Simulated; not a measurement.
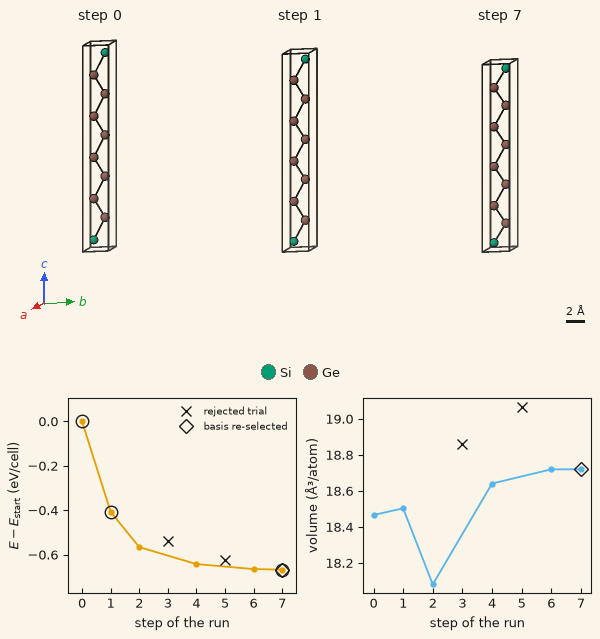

Frames of a relaxation of solid SiGe$_{4}$ (a generated structure, set up in P-3m1) (coarse preliminary run), marked on the history of the run. Style: ball-and-stick. Shown: the cell of the calculation, slightly off an axis.

Computed with DFT PBE, scalar-relativistic, plane waves, PAW. (plane-wave cutoff 420 eV; k-point mesh 6 × 6 × 1; occupations gaussian; smearing width 0.1 eV; no spin polarisation; cell and atoms relaxed; force threshold 0.04 eV/Å; at most 70 steps)

### Describe the path.

The largest moves relative to the cell, 0.36 Å, are those of Ge atoms. Largest moves by element: Ge 0.36 Å, Si 0.21 Å. Cell: a = b 3.003 → 3.169 Å (+5.5 %), c 23.652 → 21.529 Å (−9.0 %). Volume +1.4 %. Among the contacts that change: Si–Si 2.932 → 2.523 Å, Ge–Si 2.932 → 2.712 Å, Ge–Ge 3.003 → 3.169 Å, Ge–Ge 2.932 → 2.890 Å. Among the angles between lasting bonds that change: Ge–Ge–Ge 107.5° → 101.7°, Ge–Ge–Ge 107.5° → 102.5°, Ge–Ge–Ge 61.6° → 66.0°. The space group stays P-3m1 (No. 164). The energy falls by 0.667 eV per cell of the calculation in 4 accepted moves (7 points after the start). The largest force component goes from 0.43 to 0.029 eV/Å. Pressure: −0.08 GPa at the start and −0.08 GPa at the end. The line search rejected the trial steps at points 3, 5 of the run, counted from 0. At 1 point the geometry stayed and the basis and grid were re-selected for the new cell (energy shift of 2.4 meV per cell of the calculation at most each time). Energy changes below include the shifts from bases selected anew. From step 0 to 1: Ge atoms move most (0.18 Å), volume +0.2 %, energy −0.407 eV per cell of the calculation. From step 1 to 7: Ge atoms move most (0.18 Å), volume +1.2 %, energy −0.260 eV per cell of the calculation.

Run time: the PBE cell relaxation behind this (10 atoms in its input) took 58 s of wall time on one thread of Intel Xeon at 2.7 GHz, with a peak memory of 0.51 GiB. The command was `dft run input.yaml --threads 1 --pin off --max-ram 2560MiB --backend cpu --events-out ev --progress --plain --runs-dir out`. The host was shared, so the time is rough. The program was a development build.
